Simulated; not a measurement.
# N on graphene monolayer: molecular dynamics, part 2 of 3

The plan is to see how the atoms of the slab or sheet move when hot. The start is relaxed first. Runs: 40 steps of 1 fs at constant energy, with velocities drawn for 1000 K; 50 steps of 1 fs at constant energy, with velocities drawn for 750 K. The slab cell is 3×3, 1 layer thick, and the adsorbate is set down on it by hand.

DFT PBE+D3(BJ), plane waves, PAW, scalar-relativistic, collinear spin.

## 6. The trajectory

One step in 2; energies are changes from step 0; msd is the mean square displacement from the start, the centre of mass held:

```csv
time (fs),T (K),potential energy change (meV/atom),total energy change (meV/atom),height over the top layer (Å),msd N (Å²),msd C (Å²)
0.0,1000,0.0,0.00,1.56,0.000,0.000
2.0,844,19.4,0.32,1.55,0.000,0.001
4.0,522,59.4,0.92,1.54,0.001,0.003
6.0,310,85.7,1.15,1.53,0.003,0.005
8.0,321,84.0,0.87,1.53,0.004,0.006
10.0,433,70.0,0.51,1.52,0.005,0.007
12.0,471,65.2,0.43,1.53,0.005,0.007
14.0,394,74.8,0.62,1.53,0.006,0.008
16.0,298,86.8,0.93,1.54,0.007,0.008
18.0,327,83.3,0.97,1.54,0.008,0.008
20.0,501,61.8,0.64,1.55,0.009,0.007
22.0,663,41.5,0.29,1.55,0.010,0.006
24.0,653,42.8,0.35,1.56,0.011,0.005
26.0,505,61.4,0.80,1.57,0.011,0.005
28.0,416,72.5,1.03,1.58,0.011,0.005
30.0,496,62.6,0.80,1.60,0.011,0.005
32.0,638,44.8,0.43,1.62,0.011,0.005
34.0,668,41.0,0.34,1.64,0.012,0.005
36.0,543,56.6,0.60,1.66,0.014,0.006
38.0,386,76.1,0.93,1.68,0.016,0.007
40.0,349,80.6,0.94,1.69,0.018,0.007
```

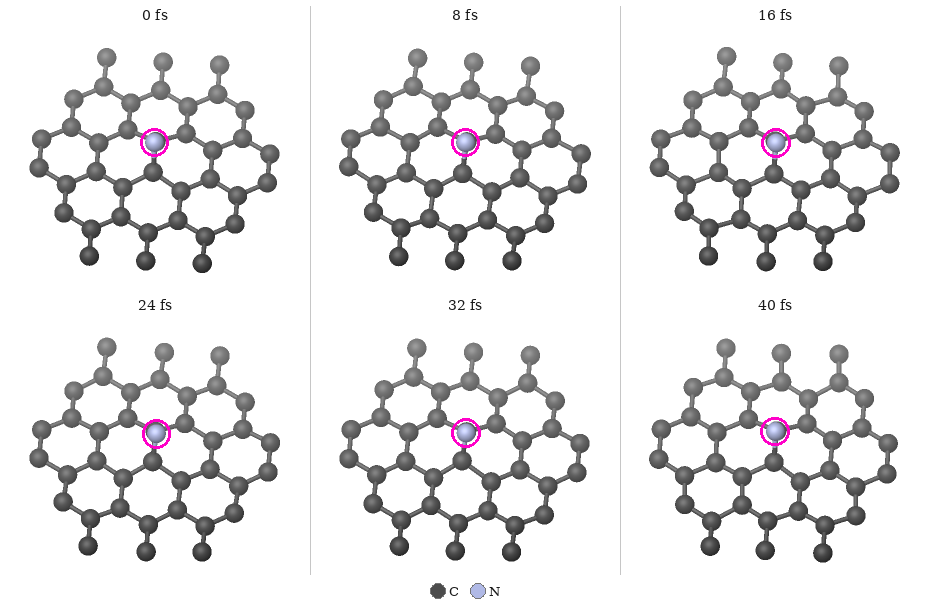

The system at six times, viewed from above, slightly tilted. Each atom of the cell is drawn once, at one copy chosen for all pictures, so bonds across the cell's faces may be missing, with copies of the slab's atoms added to fill out the patch. Atoms are followed across the cell's faces. Sticks are the contacts of the first frame, kept unless stretched by 40 %.

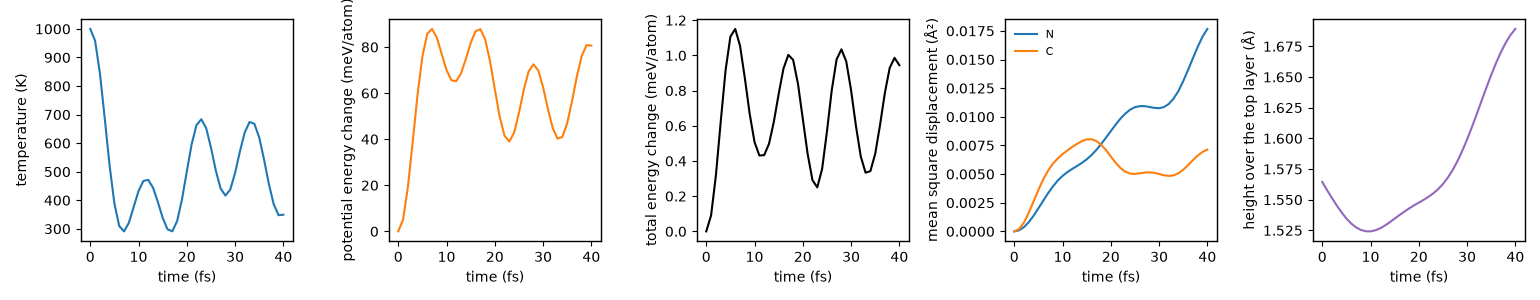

Time series of the run, each on its own scale.

## 7. Snapshots as a file

Extended XYZ, with forces in eV/Å:

```xyz
19
Lattice="7.398 0.000 0.000 -3.699 6.407 0.000 0.000 0.000 12.000" Properties=species:S:1:pos:R:3:forces:R:3 pbc="T T T" time_fs=8.0 T=321 dE=1.5958
C     0.059    0.055    1.075   -0.445   -4.112   -1.949
C     1.269    0.666    0.816   -1.641    2.589    1.730
C    -1.232    2.212    1.054   -1.517   -3.610    0.067
C    -0.020    2.811    0.942    0.724    1.149   -0.725
C    -2.535    4.249    0.830    1.664   -1.033    1.180
C    -1.281    4.926    0.915   -1.440    1.264   -0.059
C     2.443   -0.024    0.998    1.787   -1.637   -1.836
C     3.665    0.692    0.984   -1.183   -0.269    0.403
C     1.241    2.118    0.904   -0.378   -0.641   -0.304
C     2.449    2.783    0.935   -0.193    3.221    0.041
C    -0.086    4.234    0.886    1.711   -0.801    0.810
C     1.127    4.870    1.069    2.527    3.515    0.138
C     4.863    0.012    1.363   -0.272   -3.462   -1.723
C     6.235    0.727    1.284   -1.465    1.936    1.083
C     3.669    2.074    0.952    0.061    0.746    0.128
C     4.884    2.796    1.005    0.944    2.079   -1.020
C     2.420    4.314    1.036    0.070   -3.123   -0.765
C     3.697    4.992    0.921   -2.263    1.740    1.279
N     5.482    0.366    2.525    1.305    0.451    1.522
19
Lattice="7.398 0.000 0.000 -3.699 6.407 0.000 0.000 0.000 12.000" Properties=species:S:1:pos:R:3:forces:R:3 pbc="T T T" time_fs=16.0 T=298 dE=1.6501
C     0.083   -0.015    1.052   -2.208    2.934   -1.062
C     1.269    0.729    0.810    0.583   -2.949    1.858
C    -1.262    2.141    1.093    1.110    2.933   -1.614
C     0.008    2.827    0.945   -1.631   -1.520   -0.413
C    -2.525    4.214    0.786   -1.395    2.585    1.355
C    -1.342    4.931    0.906    2.762   -1.276   -0.114
C     2.499   -0.088    0.999   -3.355    2.361   -2.228
C     3.646    0.668    0.978    1.297    0.242    0.714
C     1.256    2.103    0.878   -0.249    2.081    0.254
C     2.459    2.866    0.941   -0.095   -2.370   -0.356
C    -0.073    4.198    0.905    1.034    2.519    0.993
C     1.157    4.943    1.126    0.261   -2.590   -1.309
C     4.857   -0.072    1.335    0.106    2.096    0.468
C     6.225    0.790    1.301   -0.077   -4.132    1.793
C     3.670    2.073    0.934   -0.112    1.283    0.328
C     4.894    2.835    0.988    0.121   -1.686   -0.551
C     2.410    4.252    1.061    0.097    2.381   -0.329
C     3.630    5.060    0.920    1.172   -4.734    0.374
N     5.489    0.408    2.538    0.577   -0.158   -0.163
19
Lattice="7.398 0.000 0.000 -3.699 6.407 0.000 0.000 0.000 12.000" Properties=species:S:1:pos:R:3:forces:R:3 pbc="T T T" time_fs=24.0 T=653 dE=0.8133
C     0.011   -0.003    0.977    0.453   -1.101    0.470
C     1.273    0.690    0.887   -2.717    0.718   -0.430
C    -1.251    2.158    1.062   -0.195   -0.659   -0.757
C    -0.025    2.798    0.927    1.219    1.715   -0.039
C    -2.558    4.270    0.811    1.873   -1.761    0.913
C    -1.295    4.900    0.892    0.345    1.857   -0.055
C     2.434   -0.060    0.896    1.642   -0.029   -0.080
C     3.665    0.657    1.002   -1.064    1.514   -0.412
C     1.256    2.157    0.864   -0.944   -1.872    0.768
C     2.458    2.862    0.931   -0.559   -0.938   -0.135
C    -0.014    4.252    0.967   -1.431   -1.604   -0.307
C     1.203    4.923    1.128   -1.116    0.050   -0.359
C     4.858   -0.074    1.319    0.292    1.579    0.925
C     6.204    0.709    1.388    0.317    1.409   -1.481
C     3.670    2.122    0.933    0.561   -1.675    0.434
C     4.911    2.824    0.940   -0.547    0.464   -0.059
C     2.410    4.269    1.065    0.627   -0.793   -0.499
C     3.614    4.963    0.943    1.875    2.343   -0.027
N     5.521    0.442    2.559   -0.632   -1.218    1.130
19
Lattice="7.398 0.000 0.000 -3.699 6.407 0.000 0.000 0.000 12.000" Properties=species:S:1:pos:R:3:forces:R:3 pbc="T T T" time_fs=32.0 T=638 dE=0.8512
C    -0.043   -0.023    0.924    1.357   -1.726    1.681
C     1.172    0.669    0.947    0.875    0.991   -2.184
C    -1.245    2.165    0.991   -0.331   -1.467    0.295
C    -0.018    2.834    0.908   -0.040   -0.059    0.388
C    -2.506    4.260    0.878    1.811   -0.612   -0.229
C    -1.231    4.946    0.875   -2.040    0.918    0.106
C     2.421   -0.021    0.787    0.807   -0.144    1.846
C     3.646    0.711    1.009   -0.337   -0.625   -0.707
C     1.214    2.135    0.887   -0.204   -1.471    0.796
C     2.437    2.806    0.915    0.208    1.126    0.346
C    -0.011    4.247    1.016   -0.261   -0.377   -1.201
C     1.206    4.899    1.109    0.234    2.708    0.477
C     4.866   -0.003    1.349   -0.670   -1.993    0.470
C     6.195    0.674    1.416   -0.291    3.122   -2.124
C     3.687    2.105    0.950   -0.955    0.195   -0.177
C     4.910    2.823    0.893    0.642    0.282    0.889
C     2.436    4.261    1.044   -0.045   -2.070   -0.600
C     3.674    4.944    0.964   -0.288    1.928   -0.405
N     5.532    0.429    2.620   -0.473   -0.727    0.335
19
Lattice="7.398 0.000 0.000 -3.699 6.407 0.000 0.000 0.000 12.000" Properties=species:S:1:pos:R:3:forces:R:3 pbc="T T T" time_fs=40.0 T=349 dE=1.5319
C    -0.043   -0.092    0.950   -0.415    3.674    1.258
C     1.105    0.688    0.907    3.624   -1.875   -1.400
C    -1.254    2.115    0.930    0.407    2.110    0.350
C    -0.011    2.860    0.905   -1.431   -2.205    0.335
C    -2.384    4.231    0.935   -3.421    2.316   -0.925
C    -1.243    5.023    0.866    1.129   -2.514    0.537
C     2.447    0.011    0.761   -2.353    0.613    1.571
C     3.615    0.735    0.985    1.576   -1.565    0.351
C     1.164    2.059    0.947    1.099    3.077   -0.163
C     2.420    2.789    0.914   -0.307   -0.652    0.361
C    -0.021    4.240    1.008    1.371    2.874   -1.038
C     1.215    4.976    1.107    0.527   -2.741   -0.244
C     4.849   -0.007    1.404    0.041    0.376    0.189
C     6.174    0.761    1.347   -0.473   -3.183    0.466
C     3.669    2.100    0.959    0.078    1.690   -0.549
C     4.932    2.829    0.887    0.083   -0.948    0.963
C     2.461    4.182    0.998   -0.766    3.485    0.310
C     3.728    4.983    0.968   -0.820   -4.950   -0.173
N     5.522    0.385    2.689    0.053    0.419   -2.201
```

On run 1: The temperature starts at 1000 K and averages 535 K in the second half, where it ranges from 348 to 684 K. About half is expected from a start at a minimum: kinetic energy passes into potential energy until both shares match. The total energy strays from its start by at most 1.15 meV/atom, 1.9 % of the mean kinetic energy, so a step of 1 fs is short enough over this time. No atom gets farther than 0.16 Å from its start, with the drift of the whole removed, against a typical distance of 1.4 Å between sites at the start.

## 8. Run 2

50 steps of 1 fs at constant energy, with velocities drawn for 750 K, starting from the last frame of an earlier run, with new velocities.

File input.yaml:

```yaml
crystal:
  lattice:
    - [7.398, 0.0, 0.0]
    - [-3.699, 6.406856, 0.0]
    - [0.0, 0.0, 12.0]
  atoms:
    - { symbol: C, position: [-0.01296426, -0.01442335, 0.07920137] }
    - { symbol: C, position: [0.20314108, 0.10742152, 0.07555411] }
    - { symbol: C, position: [-0.00440751, 0.33010419, 0.07752542] }
    - { symbol: C, position: [0.22176555, 0.44645537, 0.07545524] }
    - { symbol: C, position: [0.00799767, 0.66043621, 0.07795048] }
    - { symbol: C, position: [0.22396403, 0.78403191, 0.07219365] }
    - { symbol: C, position: [0.33155807, 0.00166154, 0.06346041] }
    - { symbol: C, position: [0.54595422, 0.11475918, 0.0821134] }
    - { symbol: C, position: [0.31801238, 0.32138435, 0.0788867] }
    - { symbol: C, position: [0.54478451, 0.43529205, 0.07617818] }
    - { symbol: C, position: [0.32805714, 0.66180626, 0.08401787] }
    - { symbol: C, position: [0.55257973, 0.77665786, 0.09226105] }
    - { symbol: C, position: [0.65489816, -0.00103479, 0.11697948] }
    - { symbol: C, position: [0.89390803, 0.11874449, 0.11221893] }
    - { symbol: C, position: [0.65988255, 0.32784006, 0.07990962] }
    - { symbol: C, position: [0.88748122, 0.4415105, 0.07393812] }
    - { symbol: C, position: [0.65892616, 0.6526774, 0.08318492] }
    - { symbol: C, position: [0.89279449, 0.77775611, 0.08064003] }
    - { symbol: "N", position: [0.77644184, 0.06011883, 0.22410252], spin: 1.0 }
magnetization:
  spin_polarized: true
basis:
  ecutwfc: 420.0
kpoints:
  mp_grid: { grid: [2, 2, 1] }
hamiltonian:
  xc: pbe
  dispersion: d3bj
  pseudopotentials: { kind: paw, paw: { folder: soft_1 } }
scf:
  occupations: { method: fermi_dirac, width: 0.02 }
  lower_state_search: "off"
md:
  timestep: 1
  n_steps: 50
  ensemble: nve
  temperature: 750.0
  initial_velocities: maxwell_boltzmann
  seed: 312852
```

Started as:

```bash
$ dft run input.yaml --threads 1 --pin off --max-ram 3072MiB --backend cpu --events-out ev --progress --plain --runs-dir out
```

Output, cut to the lines that bear on the results:

```text
Warning: md: disabling space-group detection — thermal motion breaks the input geometry's symmetry, so no spatial operation reduces the k-mesh or symmetrises the density; time reversal is kept, so that k and −k are solved as one point where they differ and the mesh holds both, and exact [...]
Warning: RAYON_NUM_THREADS=1 ignored (pool sized by the plan → 1); use --threads N
[...]
Pseudopotentials: kind: paw
Pseudopotential: C, paw, valence charge 4, recommended cutoff 420 eV (normal), <dir>
Pseudopotential: N, paw, valence charge 5, recommended cutoff 420 eV (normal), <dir>
Functional definition: PBE
[...]
md step     0: t =     0.00 fs  T =   750.0 K  F+E_penalty+E_count = -4896.64381066 eV  E_kin = 1.745010 eV  conserved = -4894.89880068 eV  (17 SCF iters)
[...]
Starting moments: Σ|m| = 1 μB on 1 of 19 sites; this step starts from the density that it was given
[...]
spin=Collinear: Resta preconditioning applied to the charge; magnetization (m = ρ↑ − ρ↓) channel mixes plain (no charge-response kernel on spin).
SCF iter   2: F=—  HF=-4896.793295 eV  |F-HF|=—  |Δ(HF+E_count)|=   4.91e-3  Δρ=7.25e-4 (↑7.22e-4 ↓7.25e-4)  dr2=6.24e-3  dr2_m=1.84e-4  M=0.501 μB ∫|m|=0.687 μB  β_m=0.44  ethr=2.90e-5  ⟨swp⟩=2.8  Hψ=807  notcnv=0
```

## 9. The output, continued: dynamics from the last frame of the run before

The log, continued, cut to the lines that bear on the results:

```text
SCF iter   3: F=—  HF=-4896.792053 eV  |F-HF|=—  |Δ(HF+E_count)|=   1.24e-3  Δρ=4.14e-4 (↑2.67e-4 ↓4.14e-4)  dr2=2.75e-3  dr2_m=1.20e-4  M=0.503 μB ∫|m|=0.702 μB  β_m=0.42  ethr=8.10e-6  ⟨swp⟩=2.1  Hψ=760  notcnv=0
[...]
md step     1: t =     1.00 fs  T =   812.8 K  F+E_penalty+E_count = -4896.79186431 eV  E_kin = 1.891126 eV  conserved = -4894.90073820 eV  (12 SCF iters)
[...]
  atom   4  C     -1.57083936    -0.95918899     1.07661963
  atom   5  C      1.61242102    -1.54692383    -1.54598627
  atom   6  C      0.91865610     3.20315687    -0.63427507
  atom   7  C     -0.11567186    -0.85784124     1.18510194
  atom   8  C      0.15740373     1.83199659     0.05183939
[...]
--- MD trajectory: 50 steps, t = 0.0 → 50.0 fs ---
  final state: T = 762.7 K   F+E_penalty+E_count = -4896.68148255 eV   E_kin = 1.774597 eV
  conserved energy: peak-to-peak 1.489e-2 eV (7.837e-4 eV/atom) over 50.0 fs
```

It took 21 min on 1 thread of Arm Neoverse V1, shared host; peak memory 0.89 GiB.

## 10. What the atoms did

One step in 2; energies are changes from step 0; msd is the mean square displacement from the start, the centre of mass held:

```csv
time (fs),T (K),potential energy change (meV/atom),total energy change (meV/atom),height over the top layer (Å),msd N (Å²),msd C (Å²)
0.0,750,0.0,0.00,1.69,0.000,0.000
2.0,877,-15.8,-0.23,1.68,0.000,0.001
4.0,948,-24.6,-0.41,1.66,0.002,0.003
6.0,878,-16.0,-0.32,1.64,0.005,0.006
8.0,716,4.1,0.00,1.62,0.009,0.010
10.0,608,17.6,0.18,1.59,0.015,0.014
12.0,640,13.5,0.03,1.56,0.022,0.016
14.0,745,0.3,-0.28,1.54,0.029,0.018
16.0,775,-3.5,-0.45,1.52,0.033,0.020
18.0,654,11.5,-0.27,1.51,0.035,0.022
20.0,475,33.8,0.16,1.52,0.033,0.023
22.0,437,38.6,0.28,1.53,0.029,0.024
24.0,587,19.8,-0.11,1.55,0.024,0.025
26.0,751,-0.5,-0.46,1.57,0.018,0.025
28.0,762,-1.8,-0.40,1.60,0.014,0.025
30.0,646,12.8,-0.02,1.62,0.012,0.025
32.0,573,21.9,0.21,1.64,0.011,0.024
34.0,653,11.9,0.05,1.66,0.013,0.023
36.0,813,-8.0,-0.30,1.67,0.016,0.020
38.0,889,-17.5,-0.46,1.68,0.020,0.018
40.0,804,-6.9,-0.28,1.68,0.024,0.017
42.0,643,13.1,0.05,1.67,0.028,0.016
44.0,563,23.1,0.19,1.66,0.032,0.015
46.0,631,14.6,-0.01,1.66,0.036,0.015
48.0,750,-0.3,-0.35,1.64,0.040,0.015
50.0,763,-2.0,-0.43,1.63,0.042,0.016
```

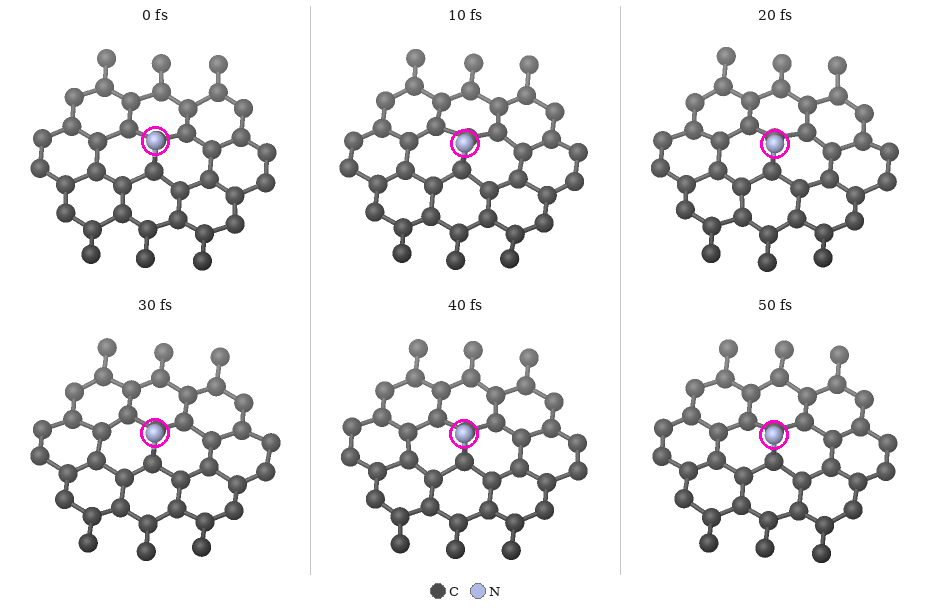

The system at six times, viewed from above, slightly tilted. Each atom of the cell is drawn once, at one copy chosen for all pictures, so bonds across the cell's faces may be missing, with copies of the slab's atoms added to fill out the patch. Atoms are followed across the cell's faces. Sticks are the contacts of the first frame, kept unless stretched by 40 %.

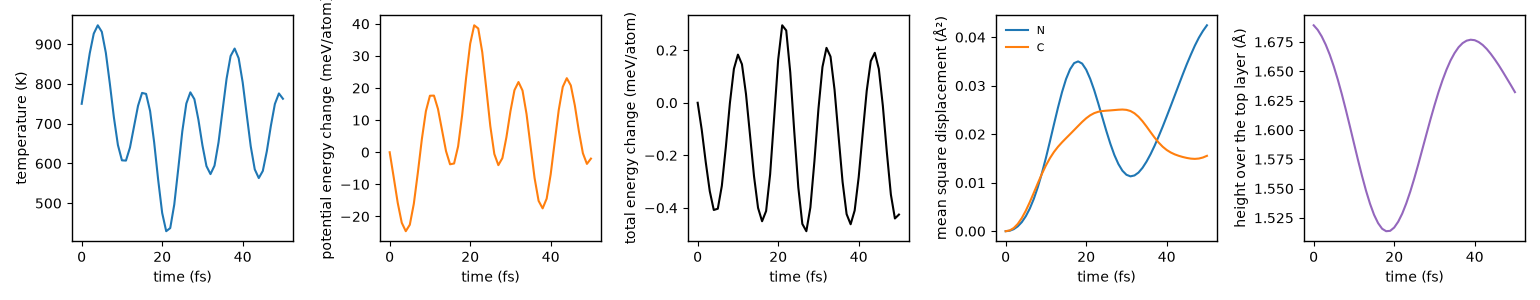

Traces against time; each panel has its own scale.

(Continued in part 3 of 3.)
